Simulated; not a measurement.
```
atom    x (Å)    y (Å)    z (Å)
  Hf   0.3813  -1.2649   0.0979
   N   1.3592   0.0015  -1.4067
   C   0.6878   0.4431  -2.6197
   N  -0.6800  -0.2379   1.3863
   C  -1.6042  -0.0779   2.4659
   C  -0.0862   0.9176   0.7431
   H   0.8587   0.6598  -0.4092
  Cl   2.1729  -2.3412   1.2056
  Cl  -1.0858  -2.6985  -1.0840
   H   2.3602  -0.0901  -1.5225
   H  -0.3468   0.7095  -2.3806
   H   1.1622   1.3319  -3.0464
   H   0.6506  -0.3368  -3.3856
   H  -1.9542  -1.0530   2.8115
   H  -2.4786   0.5100   2.1567
   H  -1.1391   0.4409   3.3144
   H  -0.8211   1.5810   0.2663
   H   0.5629   1.5052   1.4071
```

A transition-state structure; geometry: PBE0-D4/def2-TZVP; core potentials replace the inner electrons of Hf.

The calculation used an electronic-structure code, RKS PBE0-D4/def2-TZVPP.

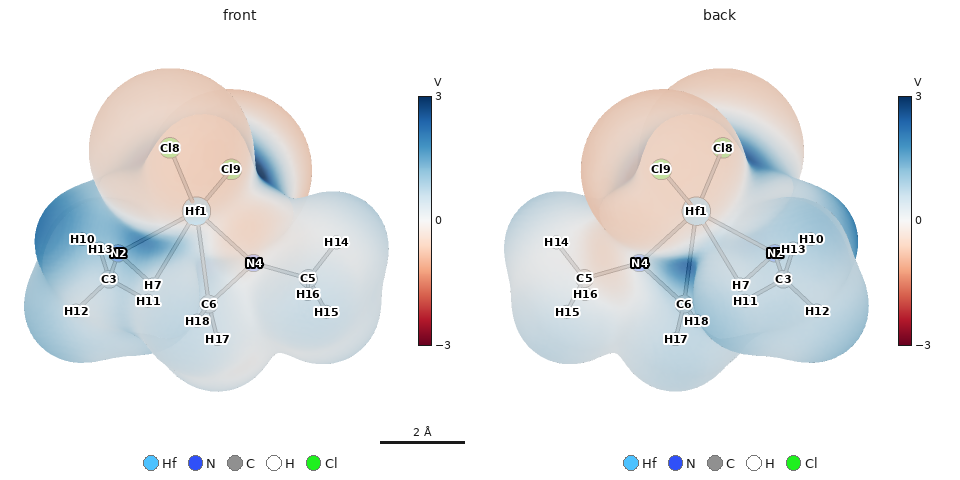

C3H10Cl2HfN2. The molecular electrostatic potential painted on the density surface at 0.002 e/bohr³, seen from the front and from behind; red is negative and blue positive.

**Which sites attract a positive test charge, and which a negative one?**

A positive charge is drawn to the negative regions and a negative charge to the positive ones. The most negative region (about −0.7 V) lies over Cl8 and Cl9, the most positive (about +2.5 V) over Hf1.

Run time: a run of the PBE0-D4/def2-TZVPP calculation behind this (18 atoms in its input) took 7.5 s on one NVIDIA H100 GPU, with 4 threads of AMD EPYC 7R13. The command was `dft run in.yaml --threads 4 --pin off --events-out ev --progress --plain --max-ram 66560MiB --backend cuda --devices 0, --max-vram 37GiB`. The host and GPU were shared with other jobs. The program was a development build.
